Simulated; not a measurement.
**Ag3O: from a guess to a relaxed structure**

Where does this trial cell of Ag3O go when cell and atoms are let free?

Computed with an electronic-structure code (DFT PBE, scalar-relativistic, plane waves, PAW, unless a step's input says otherwise).

2 further runs of the same task are left out: 1 that didn't finish, 1 set aside as unsound or not needed.

### 1 The structure to begin with

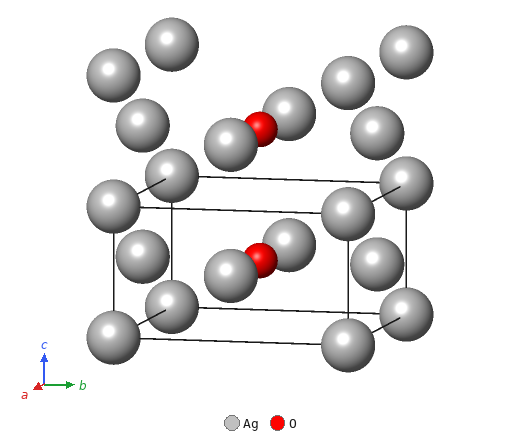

The starting structure, seen slightly off an axis (silver light grey, oxygen red). 1×1×2 cells are drawn. Atoms on the faces are drawn again on the opposite ones.

As a file:

```cif
data_structure
_symmetry_space_group_name_H-M 'P 1'
_symmetry_Int_Tables_number 1
_cell_length_a 5.3266
_cell_length_b 5.3266
_cell_length_c 2.9151
_cell_angle_alpha 90.000
_cell_angle_beta 90.000
_cell_angle_gamma 90.000
_cell_volume 82.71
loop_
_atom_site_label
_atom_site_type_symbol
_atom_site_fract_x
_atom_site_fract_y
_atom_site_fract_z
_atom_site_occupancy
Ag1 Ag 0.00000 0.50000 0.50000 1
Ag2 Ag 0.50000 0.00000 0.50000 1
Ag3 Ag 0.00000 0.00000 0.00000 1
O1 O 0.50000 0.50000 0.50000 1
```

A structure generator made this guess: random cell by space group and Wyckoff sites (P4/mmm, No. 123). The dimensions are guesses.

### 2 Probe: one point on a coarse mesh

input.yaml reads:

```yaml
crystal:
  lattice:
    - [5.32660687, 0.0, 0.0]
    - [0.0, 5.32660687, 0.0]
    - [0.0, 0.0, 2.91512385]
  atoms:
    - { symbol: Ag, position: [0.0, 0.5, 0.5] }
    - { symbol: Ag, position: [0.5, 0.0, 0.5] }
    - { symbol: Ag, position: [0.0, 0.0, 0.0] }
    - { symbol: O, position: [0.5, 0.5, 0.5] }
basis:
  ecutwfc: 420
kpoints:
  mp_grid: { grid: [4, 4, 6] }
hamiltonian:
  xc: pbe
scf:
  occupations: { method: gaussian, width: 0.1 }
  lower_state_search: "off"
output:
  forces: true
  stress: true
  eigenvalues: true
```

Command:

```
dft run input.yaml --threads 1 --pin off --max-ram 2560MiB --backend cpu --events-out ev --progress --plain --runs-dir out
```

The program printed (excerpt; [...] marks lines left out):

```text
[...]
SCF converged after 7 iterations
Free energy (F): -23334.515926 eV
[...]
E sigma→0 (E₀):  -23334.511948 eV
Entropy (-TS):   -0.007957 eV (-1.989 meV/atom)
Fermi energy:    9.214845 eV
[...]
--- Forces (eV/Å), atoms counted from 1 ---
  atom   1  Ag     0.00000000    -0.00000000     0.00000000
  atom   2  Ag     0.00000000    -0.00000000     0.00000000
  atom   3  Ag     0.00000000     0.00000000     0.00000000
  atom   4  O     -0.00000000     0.00000000     0.00000000
[...]
--- Stress (GPa, compression-positive) ---
      -14.244799       0.000000       0.000000
        0.000000     -14.244799       0.000000
        0.000000       0.000000      -3.409751
  P = ⅓ Tr σ = -10.6331 GPa (-106.331 kbar)
--- Band table (eV; the first three rows and the last of 24) ---
[...]
```

Run time: 3.3 s. Hardware: 1 thread of Arm Neoverse V2, shared host; peak memory 0.34 GiB.

The probe gives pressure -10.6 GPa, largest force 0.00 eV/Å, gap on this mesh none (metal). A guess like this is first relaxed loosely on the coarse mesh.

### 3 Spin check on a coarse mesh

input.yaml reads:

```yaml
crystal:
  lattice:
    - [5.32660687, 0.0, 0.0]
    - [0.0, 5.32660687, 0.0]
    - [0.0, 0.0, 2.91512385]
  atoms:
    - { symbol: Ag, position: [0.0, 0.5, 0.5], spin: 1.0 }
    - { symbol: Ag, position: [0.5, 0.0, 0.5], spin: 1.0 }
    - { symbol: Ag, position: [0.0, 0.0, 0.0], spin: 1.0 }
    - { symbol: O, position: [0.5, 0.5, 0.5] }
basis:
  ecutwfc: 420
kpoints:
  mp_grid: { grid: [4, 4, 6] }
hamiltonian:
  xc: pbe
scf:
  occupations: { method: gaussian, width: 0.1 }
  lower_state_search: "off"
output:
  forces: true
  stress: true
  eigenvalues: true
  populations: true
magnetization:
  spin_polarized: true
```

Command:

```
dft run input.yaml --threads 1 --pin off --max-ram 2560MiB --backend cpu --events-out ev --progress --plain --runs-dir out
```

The program printed (excerpt; [...] marks lines left out):

```text
[...]
SCF converged after 19 iterations
Magnetization: -0.0000 μB (31.5000 up, 31.5000 down)
Absolute magnetization: 0.0000 μB (∫|ρ↑−ρ↓|, with the PAW one-centre terms)
Spin contamination: 0.0000 ħ² per cell (⟨S²⟩ above its minimum at these occupations)
[...]
      -14.244834       0.000000       0.000000
        0.000000     -14.244834       0.000000
        0.000000       0.000000      -3.409785
  P = ⅓ Tr σ = -10.6332 GPa (-106.332 kbar)
--- Band table (eV; the first three rows and the last of 48) ---
[...]
--- Löwdin populations: 4 sites ---
  site symbol       q [e]    m [muB]
     0     Ag     18.6050    -0.0000
     1     Ag     18.6050    -0.0000
     2     Ag     18.8894    -0.0000
     3      O      6.6651    -0.0000
  spilling = 0.003738 (of n_electrons = 63.000000)
```

Wall time 17 s (1 thread of Arm Neoverse V2, shared host); peak memory 0.39 GiB.

Per atom:

```
atom  Löwdin electrons
 Ag1             18.60
 Ag2             18.60
 Ag3             18.89
  O4              6.67
```

The Löwdin counts miss 0.24 of the 63 electrons, which the atomic orbitals do not span, so they are no charges.

The same cell is solved with trial moments on Ag. The largest site moment that stays is 0.00 μB and the cell's total 0.00 μB. The workflow keeps spin only above 0.25 μB on a site, so the next run goes without spin.

(Continued in part 2 of 3.)
